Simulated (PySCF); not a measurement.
# ZnMe(CF3) (C$_{2}$H$_{3}$F$_{3}$Zn): electronic structure

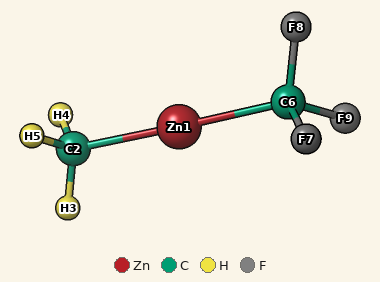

The molecule, with its atoms numbered as below. No frequency check shows the geometry to be a minimum.

Geometry (Å), atoms numbered from 1:

```
Zn1      0.8969   -0.0131    0.0128
C2       2.9146    0.0093   -0.0116
H3       3.3083   -0.9440    0.3224
H4       3.2971    0.7846    0.6414
H5       3.2822    0.1962   -1.0142
C6      -1.2024   -0.0048    0.0019
F7      -1.7514   -0.8993   -0.8648
F8      -1.6999    1.2078   -0.3719
F9      -1.7785   -0.2718    1.2060
```

### 1. Bonding charge

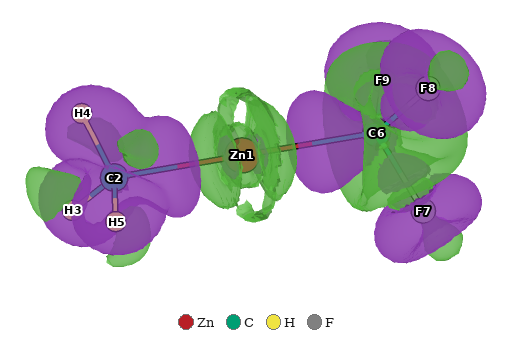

Deformation density (molecule less spherical, spin-averaged free atoms at the same positions), surfaces at ±0.04 e/Å³; purple: gain, green: loss.

Method: CAM-B3LYP/def2-SVP; geometry: GFN2-xTB; program: PySCF.

Describe the bonding that the map shows.

Answer. C2–H4: +0.66 e/Å³ at the bond critical point (bond length 1.08 Å, Mayer order 1.0). C2–H5: +0.66 e/Å³ at the bond critical point (bond length 1.08 Å, Mayer order 1.0). C2–H3: +0.66 e/Å³ at the bond critical point (bond length 1.08 Å, Mayer order 1.0). Zn1–C6: +0.13 e/Å³ at the bond critical point (bond length 2.10 Å, Mayer order 0.9). Zn1–C2: +0.12 e/Å³ at the bond critical point (bond length 2.02 Å, Mayer order 1.0). C6–F9: +0.09 e/Å³ at the bond critical point (bond length 1.36 Å, Mayer order 1.1); up to 0.6 Å beside the axis the gain reaches +0.28 e/Å³. C6–F7: +0.09 e/Å³ at the bond critical point (bond length 1.36 Å, Mayer order 1.1); up to 0.6 Å beside the axis the gain reaches +0.28 e/Å³. C6–F8: +0.09 e/Å³ at the bond critical point (bond length 1.36 Å, Mayer order 1.1); up to 0.6 Å beside the axis the gain reaches +0.28 e/Å³. In all, 2.0 electrons gather in the regions of gain relative to the promolecule. A small or negative value marks a very polar bond, one between electron-rich atoms, whose free-atom densities already overlap strongly, a long bond to a heavier atom, or a closed-shell contact such as a hydrogen bond.

### 2. Bond critical points

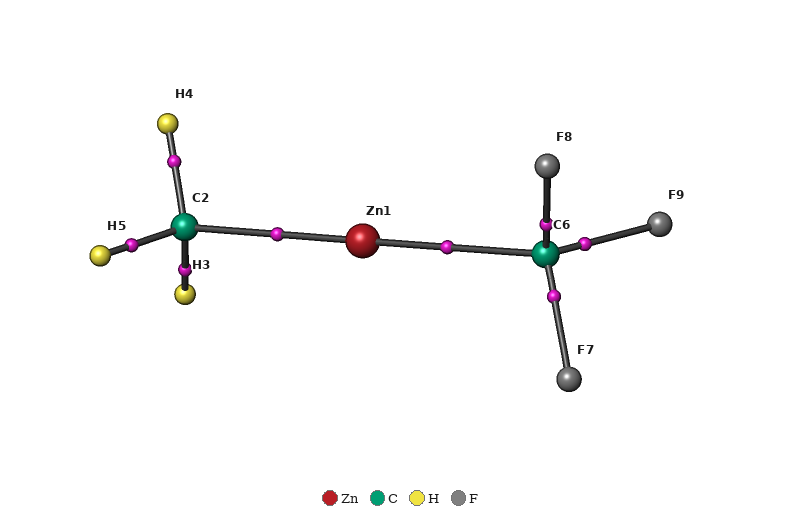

Molecular graph of the electron density (QTAIM): bond paths, bond critical points (magenta), ring points (cyan, if any); weak paths are dashed.

How many critical points of each kind are there, and does the count close?

Answer. 9 nuclei, 8 bond, 0 ring and 0 cage critical points: 9 − 8 + 0 − 0 = 1, as the Poincaré–Hopf relation requires.

What does the calculation give at each kind of bond critical point?

Answer.
```tsv
bond	length (Å)	ρ (a.u.)	∇²ρ (a.u.)	ε	H (a.u.)
C2–H4	1.084	0.273	−1.00	0.03	−0.297
C2–H3	1.084	0.273	−1.00	0.03	−0.296
C2–H5	1.084	0.273	−1.00	0.03	−0.296
C6–F9	1.361	0.259	−0.22	0.20	−0.373
C6–F7	1.361	0.259	−0.22	0.21	−0.373
C6–F8	1.363	0.258	−0.23	0.21	−0.370
Zn1–C2	2.018	0.098	+0.20	0.00	−0.032
Zn1–C6	2.099	0.088	+0.22	0.00	−0.023
```

What kind of interaction is C2–H5?

Answer. Shared-shell (covalent): ρ = 0.273, ∇²ρ = −1.00, H = −0.296 a.u.

### 3. Electrostatic potential

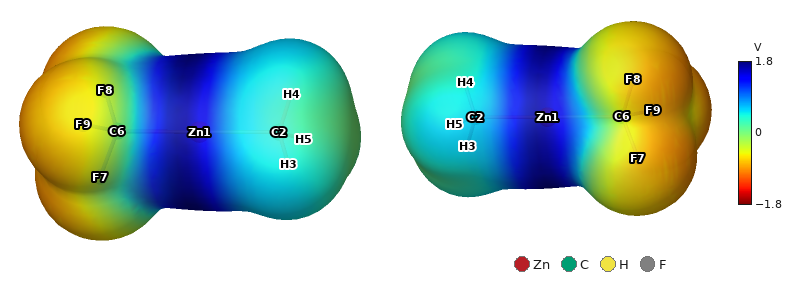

Electrostatic potential on the surface of electron density 0.001 a.u. (back view left, front view right).

Where are the extremes of the potential on the surface?

Answer. Highest: 1.79 V, 1.9 Å from Zn1, and at like points elsewhere. Further maxima include −0.53 V, near F9 (1.77 Å), F8 (1.81 Å) and C6 (1.95 Å). Lowest: −0.95 V, 1.6 Å from F8, and at like points elsewhere. Further minima include −0.04 V, near H5 (1.79 Å), H3 (1.81 Å), C2 (1.94 Å) and H4 (1.99 Å). The surface is sampled at points, so like sites can differ by a few per cent and only the strongest of them is named.

What volume does the surface enclose, and what is the dipole moment?

Answer. About 110 Å³; the dipole moment is 3.0 D.

### 4. Excited states

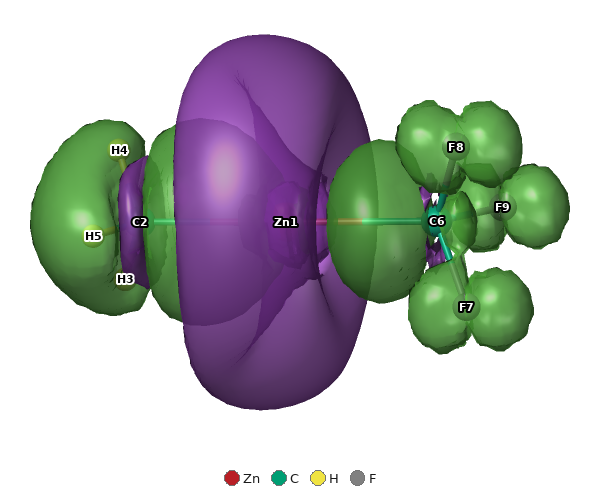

Unrelaxed difference density of S₃ less the ground state (TDA singlet states), ±0.006 e/Å³; purple: gain, green: loss.

Level of theory: LC-wPBE/def2-SVPD (PySCF), at a geometry from GFN2-xTB.

How does the charge move on excitation?

Answer. 0.69 e is displaced in all, of which about 0.4 e passes between atoms: C2 (0.22 e) and C6 (0.06 e) lose electrons and Zn1 (0.27 e) gains them. The state: 7.50 eV (165 nm), f = 0.532 (bright), ligand-to-metal charge transfer; the leading pair carries 94 %; hole on C2 (37 %), Zn1 (22 %) and C6 (14 %), electron on Zn1 (49 %), C2 (15 %) and C6 (8 %); their centroids lie 0.2 Å apart.

The PySCF runs shown took 16 s and 7.9 min on 1 thread of Arm Neoverse V2 (shared host).
